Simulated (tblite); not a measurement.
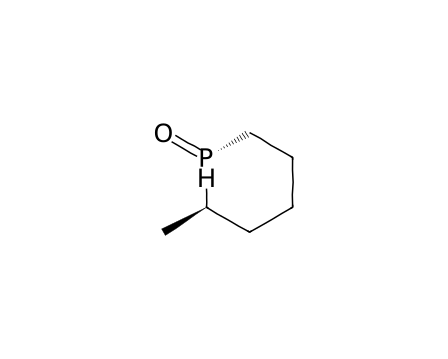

The picture comes from a calculation with tblite.

2D structure.

Give its SMILES.

C[C@@H]1CCCC[P@H]1=O

Give the formula, hydrogens included.

C6H13OP.

An optimisation with GFN2-xTB gave a structure of which point group?

C1.

Timing: the GFN2-xTB harmonic vibrations run behind this (21 atoms in its input) took 0.85 s of wall time on one thread of Arm Neoverse V1, with a peak memory of 0.18 GiB. The host was shared with other jobs, which can slow a run.
